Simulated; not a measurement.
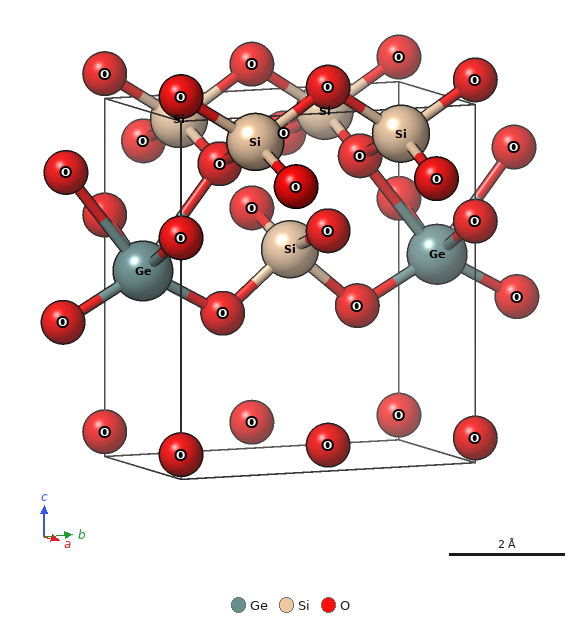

Fig. 1: The structure (ball-and-stick view of the cell of the calculation, seen slightly off an axis; bonded neighbours outside the cell are drawn too). An atom can appear more than once, as a periodic image.

Single-point calculation of GeSi3O8 (part 1 of 2)

GeSi3O8 (Pmm2, 12 atoms in the cell), computed with DFT, PBE0, plane waves, PAW, no spin polarisation.

The structure was built on a prototype by a generator; it need not be a known phase. The geometry comes from this level: r2SCAN. Figures and captions count atoms from 1; the log counts them from 0 in places.

The program's output
```
Warning: output.stress: scf.convergence.dr2_threshold = 1e-7 eV (the SCF's general default) is looser than the 1.2e-9 eV advised for a printed stress (1e-10 eV for each atom of the cell: 12). What an SCF threshold leaves in a stress goes as its square root, and in the free energy as the threshold itself, and one threshold admits the most on a small cell: of the crystals measured, under no hybrid functional and no lock of the moments, on runs that ended without the residual-converged pass, on stresses that held no estimate of that error, the worst erred by over 100 MPa in a component at 1e-7 eV an atom and by under 5 at 1e-10. Set scf.convergence.dr2_threshold to 1.2e-9 eV or tighter. The threshold is an SCF's pass mark: one that does not reach it within its budget of iterations ends unconverged, or closes short of it on a stop that the run arms, and scf.convergence.dr2_threshold's page says what that costs each kind of run
Warning: output.stress: scf.exx.energy_threshold = 1e-6 eV is looser than the 1.2e-7 eV advised for a stress under a hybrid functional (1e-8 eV for each atom of the cell: 12). Every SCF of the exchange loop can meet its threshold on dr2 while the loop round them stops early: no threshold on dr2 bounds what that leaves in the stress. Set scf.exx.energy_threshold to 1.2e-7 eV or tighter. The threshold is the loop's pass mark: a loop that does not reach it within its budget of cycles ends unconverged, and scf.exx.energy_threshold's page has the law
scf.n_extra_bands = 7 over 37 filled bands (N_el = 74.0): the run solves 44 bands
Engine: dft, x86_64-unknown-linux-gnu
Pseudopotentials: kind: paw
Pseudopotential: Ge, paw, valence charge 14, recommended cutoff 420 eV (normal), Ge.paw
Pseudopotential: Si, paw, valence charge 4, recommended cutoff 420 eV (normal), Si.paw
Pseudopotential: O, paw, valence charge 6, recommended cutoff 420 eV (normal), O.paw
Functional definition: PBE0
  parameter a = 0.25
  parameter kappa = 0.804
  parameter beta = 0.06672455060314922
  exchange = (1 - a)*pbe_x(kappa = kappa, mu = beta*pi^2/3) + a*exact_x
  correlation = pbe_c(beta = beta)
davidson cushion auto → on  (no smearing: the cushion is to keep the highest requested band from converging to the state above it; pin scf.eigensolver.cushion to override)
Crystal: 12 atoms, lattice volume = 117.010 Å³
Basis set: ecut = 420 eV, 2301 PW (Γ), exchange–correlation on 48×80×90 points (8 copies of the dense FFT grid, shifted against one another)
Bands: 44, of which v1, the nominal top of the filled ones, is band 37 counted from 1 (36 counted from 0)
Symmetry: 4 space group operations
Space group: Pmm2 (ITA 25), of the structure as read, at distance tolerance 4.9e-5 Å
k-points: 18 of 32
Non-local potential: Ge, projectors of the file, l = 0: 2, l = 1: 2, l = 2: 3, l = 3: 1
Non-local potential: Si, projectors of the file, l = 0: 2, l = 1: 2, l = 2: 2
Non-local potential: O, projectors of the file, l = 0: 2, l = 1: 2, l = 2: 1
PAW form: soft (Blöchl's): semilocal exchange-correlation on the pseudo side does not see the compensation charge
PAW frozen core: Ge, regenerated for the run's functional, and the local potential with it (the file was generated under x = pbe(κ = 0.804, μ = 0.2195149727645171), c = pbe(β = 0.06672455060314922))
PAW frozen core: Si, regenerated for the run's functional, and the local potential with it (the file was generated under x = pbe(κ = 0.804, μ = 0.2195149727645171), c = pbe(β = 0.06672455060314922))
PAW frozen core: O, regenerated for the run's functional, and the local potential with it (the file was generated under x = pbe(κ = 0.804, μ = 0.2195149727645171), c = pbe(β = 0.06672455060314922))
PAW one-centre angular grid: Ge, 590 points (default); XC on 64 Gauss nodes
PAW one-centre angular grid: Si, 110 points (default); XC on 64 Gauss nodes
PAW one-centre angular grid: O, 110 points (default); XC on 64 Gauss nodes
Initial density: superposition of atomic densities (neutral atoms: chi_scale 0, normalization atom), corrected by the library's trained network
Initial wavefunctions: pseudopotential atomic-orbital guess
Functional: x = pbe(κ = 0.804, μ = 0.2195149727645171), c = pbe(β = 0.06672455060314922), warm-up for x = 0.75 pbe(κ = 0.804, μ = 0.2195149727645171) + 0.25 exact, c = pbe(β = 0.06672455060314922)
SCF iter   1: F=—  HF=-10747.855703 eV  |F-HF|=—  |Δ(HF+E_count)|=         —  Δρ=4.41e-3  dr2=2.12e-2  ethr=1.77e-3  ⟨swp⟩=8.0  Hψ=3843  notcnv=0
preconditioner: auto → none  [insulator: Δε(μ)=4.200 eV  Ē_g=17.583 eV  n_scr=38 (ndim 8)  ℏωp=29.5 eV  f_vac=0.059]
SCF iter   2: F=—  HF=-10747.859949 eV  |F-HF|=—  |Δ(HF+E_count)|=   4.25e-3  Δρ=3.97e-3  dr2=1.62e-2  ethr=2.86e-5  ⟨swp⟩=5.3  Hψ=2658  notcnv=0  defer=1
iter 3 solved again at ethr=1.04e-6 eV; its pass at ethr=2.19e-5 eV (dr2=7.73e-4 eV) is discarded
SCF iter   3: F=-10747.857232 eV  HF=-10747.856647 eV  |F-HF|=5.85e-4  |Δ(HF+E_count)|=   3.30e-3  Δρ=1.37e-3  dr2=7.72e-4  ethr=1.04e-6  ⟨swp⟩=3.7  Hψ=3913  notcnv=0  defer=1
SCF 1 stopped early in 3 iterations: F = -10747.857232 eV  dr2 = 7.72e-4
  greatest PAW one-centre occupation: 0.999 electrons in one spin orbital (limit 2), on the Ge atom at site 0 (counted from 0), in its partial waves of l = 2
Initial density: handed on by an earlier stage of this run
Initial wavefunctions: those handed on with the density
Functional: x = 0.75 pbe(κ = 0.804, μ = 0.2195149727645171) + 0.25 exact, c = pbe(β = 0.06672455060314922)
Exchange kernel: α = 0.2500, full range, Wigner–Seitz truncation, v(0) = 7997.3724 eV·Å³, q-mesh 4×4×2, nearest image of the exchange supercell L = 12.57 Å, pair-density grid 20×27×32, without the augmentation charges, whose exchange is taken in its separable form by FFT convolution over the k-point mesh (sized by the pseudopotential files, 24×40×45 at the most), smooth part of the exact exchange by density-matrix convolution in up to 2.69 GiB of GPU memory as planned if the GPU has room (build and FFT work areas not counted)
Frozen-core exchange: fock
SCF iter   1: F=—  HF=-10750.594457 eV  |F-HF|=—  |Δ(HF+E_count)|=         —  Δρ=9.73e-3  dr2=7.52e-2  ethr=1.04e-5  ⟨swp⟩=7.4  Hψ=3784  notcnv=0
preconditioner: auto → none  [insulator: Δε(μ)=6.825 eV  Ē_g=21.211 eV  n_scr=38 (ndim 8)  ℏωp=29.5 eV  f_vac=0.060]
SCF iter   2: F=—  HF=-10750.565769 eV  |F-HF|=—  |Δ(HF+E_count)|=   2.87e-2  Δρ=4.84e-3  dr2=1.48e-2  ethr=1.04e-5  ⟨swp⟩=4.1  Hψ=2658  notcnv=0
SCF iter   3: F=—  HF=-10750.600866 eV  |F-HF|=—  |Δ(HF+E_count)|=   3.51e-2  Δρ=2.62e-3  dr2=6.77e-3  ethr=1.04e-5  ⟨swp⟩=4.0  Hψ=2397  notcnv=0
SCF iter   4: F=—  HF=-10750.598696 eV  |F-HF|=—  |Δ(HF+E_count)|=   2.17e-3  Δρ=4.36e-4  dr2=2.06e-4  ethr=8.73e-6  ⟨swp⟩=3.0  Hψ=2014  notcnv=0
SCF iter   5: F=—  HF=-10750.599522 eV  |F-HF|=—  |Δ(HF+E_count)|=   8.27e-4  Δρ=4.87e-4  dr2=2.58e-4  ethr=1.41e-7  ⟨swp⟩=4.8  Hψ=2802  notcnv=0
SCF iter   6: F=—  HF=-10750.599454 eV  |F-HF|=—  |Δ(HF+E_count)|=   6.80e-5  Δρ=1.12e-4  dr2=1.94e-5  ethr=1.41e-7  ⟨swp⟩=4.0  Hψ=2461  notcnv=0
SCF iter   7: F=-10750.599449 eV  HF=-10750.599450 eV  |F-HF|=5.47e-7  |Δ(HF+E_count)|=   4.42e-6  Δρ=3.35e-5  dr2=6.28e-6  ethr=1.89e-8  ⟨swp⟩=3.7  Hψ=2119  notcnv=0
SCF 2 stopped early in 7 iterations: F = -10750.599449 eV  dr2 = 6.28e-6
  Residual-converged pass: ⟨swp⟩=4.0  Hψ=2586  notcnv=0  max |occ|·‖R‖ = 6.3e-6 eV (tolerance 6.7e-6 eV)  dr2=6.29e-6  dr2_onsite=9.11e-8  max |Δocc| = 0.0e0
hybrid outer 1: dexx = +4.194e-2 eV, tail = 1.18e-4 eV
Exchange kernel: α = 0.2500, full range, Wigner–Seitz truncation, v(0) = 7997.3724 eV·Å³, q-mesh 4×4×2, nearest image of the exchange supercell L = 12.57 Å, pair-density grid 20×27×32, without the augmentation charges, whose exchange is taken in its separable form by FFT convolution over the k-point mesh (sized by the pseudopotential files, 24×40×45 at the most), smooth part of the exact exchange by density-matrix convolution in up to 2.69 GiB of GPU memory as planned if the GPU has room (build and FFT work areas not counted)
Frozen-core exchange: fock
SCF iter   1: F=—  HF=-10750.599679 eV  |F-HF|=—  |Δ(HF+E_count)|=         —  Δρ=8.55e-5  dr2=8.69e-6  ethr=8.00e-7  ⟨swp⟩=3.6  Hψ=1834  notcnv=0
preconditioner: auto → none  [insulator: Δε(μ)=6.793 eV  Ē_g=21.170 eV  n_scr=38 (ndim 8)  ℏωp=29.5 eV  f_vac=0.067]
SCF iter   2: F=—  HF=-10750.599679 eV  |F-HF|=—  |Δ(HF+E_count)|=   2.78e-7  Δρ=3.34e-5  dr2=9.44e-7  ethr=9.82e-9  ⟨swp⟩=4.6  Hψ=2602  notcnv=0
SCF iter   3: F=—  HF=-10750.599680 eV  |F-HF|=—  |Δ(HF+E_count)|=   1.14e-6  Δρ=2.36e-5  dr2=3.99e-7  ethr=9.96e-10  ⟨swp⟩=5.7  Hψ=2290  notcnv=0  defer=6
SCF iter   4: F=—  HF=-10750.599680 eV  |F-HF|=—  |Δ(HF+E_count)|=   1.08e-7  Δρ=8.32e-6  dr2=2.89e-8  ethr=5.06e-10  ⟨swp⟩=3.0  Hψ=2121  notcnv=0
SCF iter   5: F=—  HF=-10750.599680 eV  |F-HF|=—  |Δ(HF+E_count)|=   5.08e-8  Δρ=4.16e-6  dr2=1.31e-8  ethr=3.34e-11  ⟨swp⟩=6.2  Hψ=2583  notcnv=0  defer=12
SCF iter   6: F=-10750.599680 eV  HF=-10750.599680 eV  |F-HF|=1.57e-9  |Δ(HF+E_count)|=   3.28e-9  Δρ=1.64e-6  dr2=1.83e-9  ethr=1.70e-11  ⟨swp⟩=3.2  Hψ=2109  notcnv=0  defer=1
SCF 3 converged in 6 iterations: F = -10750.599680 eV  dr2 = 1.83e-9
  Residual-converged pass: ⟨swp⟩=3.0  Hψ=2046  notcnv=0  max |occ|·‖R‖ = 1.1e-6 eV (tolerance 1.1e-6 eV)  dr2=1.86e-9  dr2_onsite=2.15e-10  max |Δocc| = 0.0e0
hybrid outer 2: dexx = +1.663e-6 eV, tail = 4.69e-8 eV, Δε = 2.60e-3 eV (about 7.05e-5 eV left of the loop's levels), ΔF = 1.59e-2 eV/Å (tail 1.97e-3)
Exchange kernel: α = 0.2500, full range, Wigner–Seitz truncation, v(0) = 7997.3724 eV·Å³, q-mesh 4×4×2, nearest image of the exchange supercell L = 12.57 Å, pair-density grid 20×27×32, without the augmentation charges, whose exchange is taken in its separable form by FFT convolution over the k-point mesh (sized by the pseudopotential files, 24×40×45 at the most), smooth part of the exact exchange by density-matrix convolution in up to 2.69 GiB of GPU memory as planned if the GPU has room (build and FFT work areas not counted)
Frozen-core exchange: fock
SCF iter   1: F=—  HF=-10750.599680 eV  |F-HF|=—  |Δ(HF+E_count)|=         —  Δρ=4.35e-6  dr2=9.95e-9  ethr=3.17e-10  ⟨swp⟩=6.2  Hψ=1923  notcnv=0
preconditioner: auto → none  [insulator: Δε(μ)=6.792 eV  Ē_g=21.170 eV  n_scr=38 (ndim 8)  ℏωp=29.5 eV  f_vac=0.067]
SCF iter   2: F=-10750.599680 eV  HF=-10750.599680 eV  |F-HF|=5.09e-10  |Δ(HF+E_count)|=   3.00e-9  Δρ=1.18e-6  dr2=8.16e-10  ethr=1.29e-11  ⟨swp⟩=3.8  Hψ=2445  notcnv=0  defer=1
SCF 4 converged in 2 iterations: F = -10750.599680 eV  dr2 = 8.16e-10
  Residual-converged pass: ⟨swp⟩=3.0  Hψ=1715  notcnv=0  max |occ|·‖R‖ = 9.1e-7 eV (tolerance 9.1e-7 eV)  dr2=8.14e-10  dr2_onsite=8.25e-11  max |Δocc| = 0.0e0
```

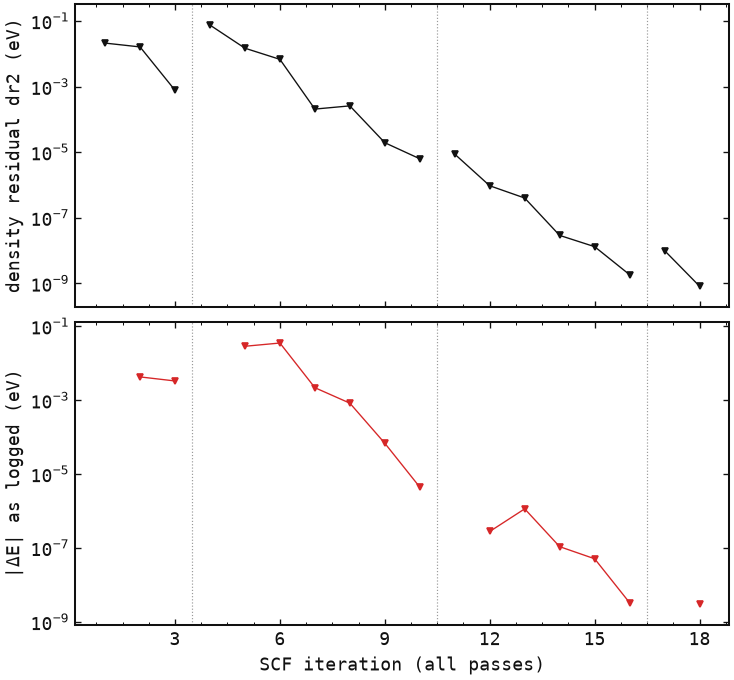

Fig. 2: Convergence of the self-consistent field: density residual dr2 and size of the energy change against the SCF iteration. The run starts with a semilocal functional; after that each stretch between dotted lines is one SCF of the hybrid functional between two exact rebuilds of the exchange operator by the outer loop. Early passes are stopped at a loose threshold. The passes take 3, 7, 6 and 2 iterations.

```
hybrid outer 3: dexx = +9.777e-10 eV, tail = 1.82e-9 eV, Δε = 5.08e-5 eV (about 1.53e-5 eV left of the loop's levels), ΔF = 2.70e-4 eV/Å (tail 2.05e-4)
the search or the solves at the SCF's close seem to have found levels that the self-consistency loop had missed (the run counts 2). By its estimate they hold under 1e-12 electrons; where the run keeps them, the occupations were computed again with them
NSCF: frozen V_eff on 9 k-points
hybrid SCF converged: 3 outer / 15 inner (+3 warm-up), last move |dexx| = 9.78e-10 eV, tail = 1.82e-9 eV
Stability not checked: this state was not tested for a lower state beside it, because the functional holds exact exchange (a hybrid, or Hartree-Fock), whose exchange loop this test does not read (fock_operator; see scf.lower_state_search)
Free energy (F): -10750.599680 eV
Frozen-core exchange: fock
Harris-Foulkes:  -10750.599680 eV  (|F-HF|=5.09e-10)
Internal energy: -10750.599680 eV  (E = F + TS)
E sigma→0 (E₀):  -10750.599680 eV
Fermi energy:    5.083051 eV
--- Per-component energies (eV) ---
  E_band       = -380.064859
  E_kinetic    = 1685.011474
  E_local      = -6191.232688  (includes V_loc(G=0)·N_el)
  E_nonlocal   = 868.318556
  E_hartree    = 2519.678077
  E_xc         = -648.082290
  E_vxc        = -749.341738  (∫ρ·V_xc dr)
  E_exx        = -263.019687  (= α·E_x^exact, valence–valence)
  E_paw        = -4765.557549  (= ΣΔE_a)
  E_vpaw       = -506.157933  (= ΣTr[D̂ρ^β])
  E_aug_tail   = 0.020313  (compensation charges beyond the density's cutoff)
  E_ewald      = -3954.960305
  E_core_change = -0.775580  (= ΣΔE_core)
  E_smearing   = -0.000000  (= −TS)
  E_closure    = -0.000000  (closes the sum)
  Σ components = -10750.599680   (vs F -10750.599680, Δ=0.00e0)
--- Forces (eV/Å), atoms counted from 1 ---
  atom   1  Ge     0.00000000     0.00000000     0.05118681
  atom   2  Si     0.00000000    -0.02736690    -0.06740032
  atom   3  O      0.00000000     0.03448532     0.19160647
  atom   4  O      0.00000000     0.00000000    -0.14733781
  atom   5  O      0.00000000     0.00000000     0.00526367
  atom   6  O      0.00000000    -0.02269972    -0.05046183
  atom   7  Si     0.00000000     0.00000000     0.03042769
  atom   8  Si     0.00000000     0.02736690    -0.06740032
  atom   9  O      0.00000000    -0.03448532     0.19160647
  atom  10  O      0.00000000     0.00000000    -0.15588423
  atom  11  O      0.00000000     0.00000000     0.06887606
  atom  12  O      0.00000000     0.02269972    -0.05046183
  max |Σ_I F_I| component: 2.08e-5 eV/Å
--- Stress (GPa, compression-positive) ---
       -1.106929       0.000000       0.000000
        0.000000      -1.653468       0.000000
        0.000000       0.000000      -0.758797
  P = ⅓ Tr σ = -1.1731 GPa (-11.731 kbar)
--- Band table (eV; the first three rows and the last of 18) ---
```

The PBE0 single point behind this (12 atoms in its input) took 27 s (wall time) on one NVIDIA H100 GPU, with 2 threads of AMD EPYC 7R13 (Zen 3). The host was shared with other jobs. The program was a development build.
